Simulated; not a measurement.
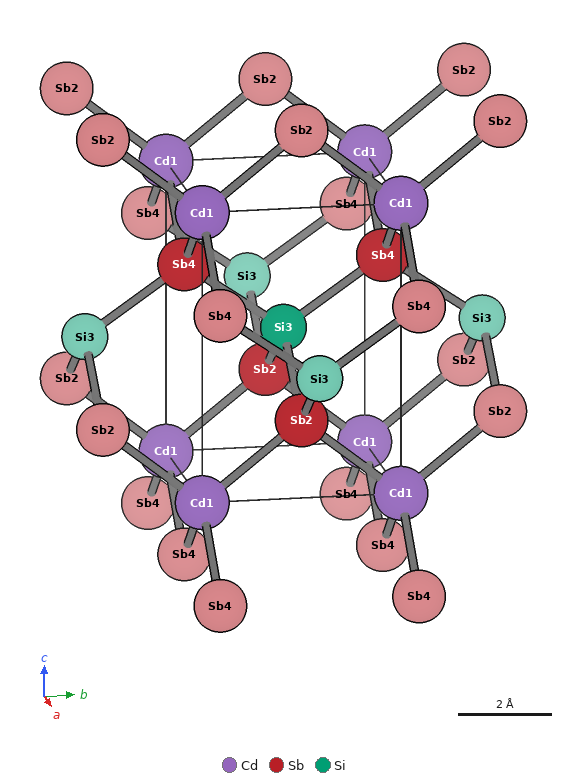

The structure as given in the input (ball-and-stick view of the cell of the calculation, seen slightly off an axis; neighbours outside the cell are drawn fainter; atoms are numbered from 1 in the order of the input).

## Run report: CdSb₂Si, single-point calculation

CdSb₂Si (4 atoms in the cell), computed with independent-particle optics of LDA bands, plane waves, PAW, no spin polarisation.

The structure was built on a prototype by a generator; it need not be a known phase. The geometry comes from this level: r2SCAN. Figures and captions count atoms from 1; the log counts them from 0 in places.

**The input**
```yaml
crystal:
  lattice:
    - [4.3462136376, 0.0, 0.0]
    - [0.0, 4.3462136376, 0.0]
    - [0.0, 0.0, 6.4620353499]
  atoms:
    - { symbol: Cd, position: [0.0, 0.0, 0.0] }
    - { symbol: Sb, position: [0.0, 0.5, 0.2671719476] }
    - { symbol: Si, position: [0.5, 0.5, 0.5] }
    - { symbol: Sb, position: [0.5, 0.0, 0.7328280524] }
kpoints:
  mp_grid: { grid: [6, 6, 4] }
hamiltonian:
  xc: lda
scf:
  occupations: { method: fermi_dirac, width: 0.02 }
output:
  optics: { e_range: [0, 12], de: 0.05, sigma: 0.1 }
```

Hardware: 4 threads of Intel Xeon (Sapphire Rapids), 64 GiB of memory available, shared host.

Launched with:
```bash
dft run input.yaml --threads 4 --pin off --max-ram 3686MiB --backend cpu --events-out ev --progress --plain --runs-dir out
```

**Output**
```
Engine: dft, x86_64-unknown-linux-gnu
Pseudopotentials: kind: paw
Pseudopotential: Cd, paw, valence charge 20, recommended cutoff 420 eV (normal), Cd.paw
Pseudopotential: Sb, paw, valence charge 15, recommended cutoff 420 eV (normal), Sb.paw
Pseudopotential: Si, paw, valence charge 4, recommended cutoff 420 eV (normal), Si.paw
Functional definition: SPW92
  exchange = slater_x
  correlation = pw_c
Crystal: 4 atoms, lattice volume = 122.065 Å³
Basis set: ecut = 420 eV, 2381 PW (Γ)
Bands: 33, of which v1, the nominal top of the filled ones, is band 27 counted from 1 (26 counted from 0)
Symmetry: 8 space group operations
Space group: P-4m2 (ITA 115), of the structure as read, at distance tolerance 5.0e-5 Å
k-points: 30 of 144 (time reversal used)
Non-local potential: Cd, projectors of the file, l = 0: 3, l = 1: 2, l = 2: 2, l = 3: 1
Non-local potential: Sb, projectors of the file, l = 0: 2, l = 1: 2, l = 2: 2, l = 3: 2
Non-local potential: Si, projectors of the file, l = 0: 2, l = 1: 2, l = 2: 2
PAW form: soft (Blöchl's): semilocal exchange-correlation on the pseudo side does not see the compensation charge
PAW frozen core: Cd, regenerated for the run's functional, and the local potential with it (the file was generated under x = pbe(κ = 0.804, μ = 0.2195149727645171), c = pbe(β = 0.06672455060314922))
PAW frozen core: Sb, regenerated for the run's functional, and the local potential with it (the file was generated under x = pbe(κ = 0.804, μ = 0.2195149727645171), c = pbe(β = 0.06672455060314922))
PAW frozen core: Si, regenerated for the run's functional, and the local potential with it (the file was generated under x = pbe(κ = 0.804, μ = 0.2195149727645171), c = pbe(β = 0.06672455060314922))
PAW one-centre angular grid: Cd, 590 points (default); XC on 64 Gauss nodes
PAW one-centre angular grid: Sb, 590 points (default); XC on 64 Gauss nodes
PAW one-centre angular grid: Si, 110 points (default); XC on 64 Gauss nodes
Initial density: superposition of atomic densities (neutral atoms: chi_scale 0, normalization atom), corrected by the library's trained network
Initial wavefunctions: pseudopotential atomic-orbital guess
Functional: x = slater, c = lda
SCF iter   1: F=—  HF=-21397.536591 eV  |F-HF|=—  |Δ(HF+E_count)|=         —  Δρ=6.65e-3  dr2=5.77e-2  ethr=1.77e-3  ⟨swp⟩=7.6  Hψ=4384  notcnv=0
preconditioner: auto → LDOS  [insulator: Δε(μ)=0.122 eV  Ē_g=9.323 eV  σ=0.020 eV  W_gap=0.62  n_scr=28 (ndim 8)  ℏωp=17.1 eV  f_vac=0.080  D(μ)=1.34/eV (n_scr^D=2)  ε∞_Penn≈4.4  β→1.0]
SCF iter   2: F=—  HF=-21397.531117 eV  |F-HF|=—  |Δ(HF+E_count)|=   5.47e-3  Δρ=5.34e-3  dr2=3.02e-2  ethr=1.07e-4  ⟨swp⟩=3.0  Hψ=2299  notcnv=0  defer=42
SCF iter   3: F=—  HF=-21397.520918 eV  |F-HF|=—  |Δ(HF+E_count)|=   1.02e-2  Δρ=1.58e-3  dr2=2.63e-3  ethr=5.60e-5  ⟨swp⟩=2.9  Hψ=1974  notcnv=0  defer=42
SCF iter   4: F=—  HF=-21397.520075 eV  |F-HF|=—  |Δ(HF+E_count)|=   8.44e-4  Δρ=2.36e-4  dr2=1.18e-4  ethr=4.87e-6  ⟨swp⟩=2.0  Hψ=1741  notcnv=0  defer=42
SCF iter   5: F=—  HF=-21397.520049 eV  |F-HF|=—  |Δ(HF+E_count)|=   2.56e-5  Δρ=6.12e-5  dr2=5.97e-6  ethr=2.19e-7  ⟨swp⟩=2.9  Hψ=1660  notcnv=0  defer=42
SCF iter   6: F=—  HF=-21397.520019 eV  |F-HF|=—  |Δ(HF+E_count)|=   3.03e-5  Δρ=2.33e-5  dr2=8.72e-7  ethr=1.10e-8  ⟨swp⟩=2.0  Hψ=1638  notcnv=0  defer=42
SCF iter   7: F=—  HF=-21397.520029 eV  |F-HF|=—  |Δ(HF+E_count)|=   1.03e-5  Δρ=4.18e-6  dr2=2.18e-8  ethr=1.61e-9  ⟨swp⟩=2.0  Hψ=1641  notcnv=0  defer=42
SCF iter   8: F=—  HF=-21397.520029 eV  |F-HF|=—  |Δ(HF+E_count)|=   1.23e-9  Δρ=1.23e-6  dr2=1.56e-9  ethr=4.03e-11  ⟨swp⟩=2.2  Hψ=1643  notcnv=0  defer=42
SCF iter   9: F=—  HF=-21397.520029 eV  |F-HF|=—  |Δ(HF+E_count)|=  6.55e-10  Δρ=1.49e-7  dr2=2.92e-11  ethr=2.89e-12  ⟨swp⟩=2.0  Hψ=1213  notcnv=0  defer=42
SCF iter  10: F=-21397.520029 eV  HF=-21397.520029 eV  |F-HF|=7.28e-12  |Δ(HF+E_count)|=  2.18e-11  Δρ=2.53e-8  dr2=6.71e-13  ethr=1.00e-12  ⟨swp⟩=8.0  Hψ=3006  notcnv=0
SCF 1 converged in 10 iterations: F = -21397.520029 eV  dr2 = 6.71e-13
  greatest PAW one-centre occupation: 1.000 electrons in one spin orbital (limit 2), on the Cd atom at site 0 (counted from 0), in its partial waves of l = 0
```

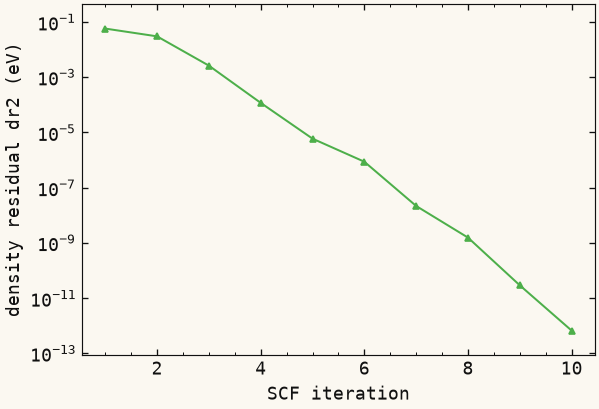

Convergence of the self-consistent field: density residual dr2 against the SCF iteration. The residual falls at every step.

```
Optics k sum: 0 of 30 k-points
Optics k sum: 2 of 30 k-points
Optics k sum: 3 of 30 k-points
Optics k sum: 5 of 30 k-points
Optics k sum: 6 of 30 k-points
Optics k sum: 8 of 30 k-points
Optics k sum: 9 of 30 k-points
Optics k sum: 11 of 30 k-points
Optics k sum: 12 of 30 k-points
Optics k sum: 14 of 30 k-points
Optics k sum: 15 of 30 k-points
Optics k sum: 17 of 30 k-points
Optics k sum: 18 of 30 k-points
Optics k sum: 20 of 30 k-points
Optics k sum: 21 of 30 k-points
Optics k sum: 23 of 30 k-points
Optics k sum: 24 of 30 k-points
Optics k sum: 26 of 30 k-points
Optics k sum: 27 of 30 k-points
Optics k sum: 29 of 30 k-points
Optics k sum: 30 of 30 k-points
Optics k sum: 0 of 30 k-points
Optics k sum: 2 of 30 k-points
Optics k sum: 3 of 30 k-points
Optics k sum: 5 of 30 k-points
Optics k sum: 6 of 30 k-points
Optics k sum: 8 of 30 k-points
Optics k sum: 9 of 30 k-points
Optics k sum: 11 of 30 k-points
Optics k sum: 12 of 30 k-points
Optics k sum: 14 of 30 k-points
Optics k sum: 15 of 30 k-points
Optics k sum: 17 of 30 k-points
Optics k sum: 18 of 30 k-points
Optics k sum: 20 of 30 k-points
Optics k sum: 21 of 30 k-points
Optics k sum: 23 of 30 k-points
Optics k sum: 24 of 30 k-points
Optics k sum: 26 of 30 k-points
Optics k sum: 27 of 30 k-points
Optics k sum: 29 of 30 k-points
Optics k sum: 30 of 30 k-points
Optics k sum: 0 of 30 k-points
Optics k sum: 2 of 30 k-points
Optics k sum: 3 of 30 k-points
Optics k sum: 5 of 30 k-points
Optics k sum: 6 of 30 k-points
Optics k sum: 8 of 30 k-points
Optics k sum: 9 of 30 k-points
Optics k sum: 11 of 30 k-points
Optics k sum: 12 of 30 k-points
Optics k sum: 14 of 30 k-points
Optics k sum: 15 of 30 k-points
Optics k sum: 17 of 30 k-points
Optics k sum: 18 of 30 k-points
Optics k sum: 20 of 30 k-points
Optics k sum: 21 of 30 k-points
Optics k sum: 23 of 30 k-points
Optics k sum: 24 of 30 k-points
Optics k sum: 26 of 30 k-points
Optics k sum: 27 of 30 k-points
Optics k sum: 29 of 30 k-points
Optics k sum: 30 of 30 k-points
Optics k sum: 0 of 30 k-points
Optics k sum: 2 of 30 k-points
Optics k sum: 3 of 30 k-points
Optics k sum: 5 of 30 k-points
Optics k sum: 6 of 30 k-points
Optics k sum: 8 of 30 k-points
Optics k sum: 9 of 30 k-points
Optics k sum: 11 of 30 k-points
Optics k sum: 12 of 30 k-points
Optics k sum: 14 of 30 k-points
Optics k sum: 15 of 30 k-points
Optics k sum: 17 of 30 k-points
Optics k sum: 18 of 30 k-points
Optics k sum: 20 of 30 k-points
Optics k sum: 21 of 30 k-points
Optics k sum: 23 of 30 k-points
Optics k sum: 24 of 30 k-points
Optics k sum: 26 of 30 k-points
Optics k sum: 27 of 30 k-points
Optics k sum: 29 of 30 k-points
Optics k sum: 30 of 30 k-points
SCF converged after 10 iterations
Free energy (F): -21397.520029 eV
Harris-Foulkes:  -21397.520029 eV  (|F-HF|=7.28e-12)
Internal energy: -21397.518178 eV  (E = F + TS)
E sigma→0 (E₀):  -21397.519103 eV
Entropy (-TS):   -0.001851 eV (-0.463 meV/atom)
Fermi energy:    7.531908 eV
--- Per-component energies (eV) ---
  E_band       = -921.021365
  E_kinetic    = 961.058983
  E_local      = -8106.442230  (includes V_loc(G=0)·N_el)
  E_nonlocal   = 800.463601
  E_hartree    = 3711.427353
  E_xc         = -505.051169
  E_vxc        = -461.973549  (∫ρ·V_xc dr)
  E_paw        = -13287.526439  (= ΣΔE_a)
  E_vpaw       = -1536.982887  (= ΣTr[D̂ρ^β])
  E_aug_tail   = 0.000013  (compensation charges beyond the density's cutoff)
  E_ewald      = -4973.416837
  E_core_change = 1.968547  (= ΣΔE_core)
  E_smearing   = -0.001851  (= −TS)
  E_closure    = -0.000000  (closes the sum)
  Σ components = -21397.520029   (vs F -21397.520029, Δ=0.00e0)
--- Band table (eV; the first three rows and the last of 30) ---
  k-point 0: bands = ["-94.9384", "-56.0813", "-56.0813", "-56.0523", "-21.2847", "-21.2847", "-21.2829", "-21.2829", "-21.2011", "-21.1989", "-21.1875", "-21.1875", "-21.1664", "-21.1647", "-4.0542", "-2.3157", "-1.1841", "-1.1841", "-1.0744", "-1.0165", "-0.7260", "0.9349", "4.5624", "4.5624", "6.7847", "7.1276", "7.7386", "7.7386", "7.9042", "9.4221", "10.0954", "10.0954", "10.9803"]
  k-point 1: bands = ["-94.9384", "-56.0813", "-56.0813", "-56.0523", "-21.2847", "-21.2847", "-21.2829", "-21.2829", "-21.2009", "-21.1991", "-21.1875", "-21.1875", "-21.1662", "-21.1650", "-3.9612", "-2.4352", "-1.1867", "-1.1867", "-1.1041", "-1.0558", "-1.0165", "1.7435", "4.6838", "4.6838", "5.2991", "7.2284", "7.2284", "7.8679", "7.9917", "10.1446", "10.8758", "10.9038", "10.9038"]
  k-point 2: bands = ["-94.9384", "-56.0813", "-56.0813", "-56.0523", "-21.2847", "-21.2847", "-21.2829", "-21.2829", "-21.2005", "-21.1995", "-21.1875", "-21.1875", "-21.1656", "-21.1656", "-3.8455", "-2.5971", "-1.3001", "-1.1892", "-1.1892", "-1.0688", "-1.0165", "2.8298", "4.0243", "4.8336", "4.8336", "6.8075", "6.8075", "7.9138", "8.1601", "10.7543", "11.2178", "11.9105", "11.9105"]
  k-point 29: bands = ["-94.9384", "-56.0814", "-56.0814", "-56.0523", "-21.2894", "-21.2836", "-21.2776", "-21.2776", "-21.2019", "-21.2019", "-21.1893", "-21.1874", "-21.1612", "-21.1612", "-2.3243", "-2.3243", "-1.1296", "-1.0744", "-1.0304", "-0.7383", "-0.4888", "-0.4888", "3.3035", "3.6523", "4.4027", "4.4027", "4.6340", "9.8753", "10.7365", "10.7365", "11.4068", "11.7166", "11.7166"]
```

**File optics_head.txt**
```
# E[eV]	eps2_interband_xx	eps2_interband_yy	eps2_interband_zz	eps2_interband_xy	eps2_interband_xz	eps2_interband_yz	eps1_interband_xx	eps1_interband_yy	eps1_interband_zz	eps1_interband_xy	eps1_interband_xz	eps1_interband_yz	eps2_xx	eps2_yy	eps2_zz	eps2_xy	eps2_xz	eps2_yz	eps1_xx	eps1_yy	eps1_zz	eps1
# format = dft-optics/6
# intraband_term = drude
# n_periodic_directions = 3
# eps1_interband_at_0(xx yy zz xy xz yz) = 65.037044 65.037044 68.819646 0.000000 -0.000000 0.000000
# eps1_interband_at_0_completed(xx yy zz) = 65.707914 65.707914 69.424691
# k_sum = mesh_cells
# eps2_relative_error = 0.0018
# drude_weight_relative_error = 0.0177
# eps1_interband_at_0_relative_error = 0.0189
# f_sum_interband_n_eff(xx yy zz) = 14.159449 14.159449 14.645433
# f_sum_interband_n_eff_momentum_only(xx yy zz) = 11.822520 11.822520 12.237185
# fermi_ev = 7.502075
# fermi_mp_grid = 6 6 4
# fermi_mp_shift = 0 0 0
# occupation_method = fermi_dirac
# smearing_width_ev = 2e-2
# drude_damping_ev = 0e0
# drude_plasma_energy_squared_ev2(xx yy zz xy xz yz) = 3.922940 3.922940 2.378095 0.000000 -0.000000 0.000000
# drude_plasma_energy_ev(xx yy zz) = 1.980641 1.980641 1.542107
# f_sum_intraband_n_eff(xx yy zz) = 0.347287 0.347287 0.210526
# unresolved_interband_energy_squared_ev2(xx yy zz xy xz yz) = 0.000000 0.000000 0.000000 0.000000 0.000000 0.000000
# f_sum_unresolved_interband_n_eff(xx yy zz) = 0.000000 0.000000 0.000000
# f_sum_n_eff(xx yy zz) = 14.506736 14.506736 14.855959 of n_electrons = 54.000000
# loss_f_sum_n_eff(xx yy zz) = 14.505396 14.505396 14.853581
# perfect_screening_sum(xx yy zz) = 1.000000 1.000000 1.000000
# perfect_screening_sum_on_rows(xx yy zz) = 0.999990 0.999990 0.999965
# perfect_screening_limit(xx yy zz) = 1.000000 1.000000 1.000000
# the maxima of the summed bands' own loss function (the loss_summed_bands columns) are measured between the rows too: peak_sampling_summed_bands says what part of their heights the rows count for, and missed_extrema_summed_bands lists those of which they count for under four fifths, the half width
# peak_sampling_summed_bands_xx(least_part_sampled least_sampled_at_ev n_extrema n_missed) = 9.972449e-1 8.91468654933977 13 0
# peak_sampling_summed_bands_yy(least_part_sampled least_sampled_at_ev n_extrema n_missed) = 9.972449e-1 8.914686549339772 13 0
# peak_sampling_summed_bands_zz(least_part_sampled least_sampled_at_ev n_extrema n_missed) = 9.982673e-1 6.028646065970355 14 0
# peak_sampling_completed and missed_extrema_completed say the same of the loss function that is bounded in the bands left out (the loss_completed columns), of its maxima between two points that are bounded alone
# peak_sampling_completed_xx(least_part_sampled least_sampled_at_ev n_extrema n_missed) = none
# peak_sampling_completed_yy(least_part_sampled least_sampled_at_ev n_extrema n_missed) = none
# peak_sampling_completed_zz(least_part_sampled least_sampled_at_ev n_extrema n_missed) = none
# n_bands = 33
# the loss_summed_bands columns' heights are not shown to be converged in n_bands (the SCF's count)
# valid_up_to_ev = 3.039204
# loss_band_truncation_warned_of = loss_summed_bands_xx loss_summed_bands_yy loss_summed_bands_zz
# evaluated_top_ev = 110.200000
# all_electron_strengths = true
# band_completion = completed
# the eps1, eps2 and loss_summed_bands columns, and eps_inf_summed_bands or eps1_interband_at_0, are the summed bands' own on every row. eps_inf is eps_inf_completed where that is given along all three axes. loss_summed_bands is the loss function of that eps1 and eps2 (beside carriers the total's).
# response = whole
# tolerance = 0.01
# method = linear_solves
# boundable_up_to_ev = 3.039204
# The run works to bound the value at zero energy: higher rows may be left empty with no warning. On files, output.optics.bands at auto or at an energy has it work for them
# change_inside_cells = 0.0041 (estimated)
# the bands left out are taken at the k-points, and what their mean over the points' cells stands off that by is in neither bound: this much, as a part of |eps| at the most among the values given, which the test of a row counts in (under method = linear_solves it holds an estimate of how far a sum a
# bound_at_0(xx yy zz) = bounded bounded bounded
# rows_by_bound_xx(bounded bounds_too_wide limited_by_band_error limited_by_mesh_spread above_boundable_range not_finite) = 58 2 0 0 180 0
# rows_by_bound_yy(bounded bounds_too_wide limited_by_band_error limited_by_mesh_spread above_boundable_range not_finite) = 58 2 0 0 180 0
# rows_by_bound_zz(bounded bounds_too_wide limited_by_band_error limited_by_mesh_spread above_boundable_range not_finite) = 60 0 0 0 180 0
# bounded_ranges_ev_xx = 0.050000-0.600000 0.750000-3.000000
# bounded_ranges_ev_yy = 0.050000-0.600000 0.750000-3.000000
# bounded_ranges_ev_zz = 0.050000-3.000000
```

**Summary**

| quantity | value |
| --- | --- |
| outcome | converged |
| space group (tolerance 0.01 Å) | P-4m2 (115) |
| electrons treated | 54 |
| free energy | −21397.5200 eV |
| Fermi energy | 7.532 eV |
| band gap | none (metallic) |
| wall time | 71 s (CPU time 2.6 min) |
| peak memory | 0.87 GiB |

Warnings of the run: the optical spectrum is taken on partly filled bands.
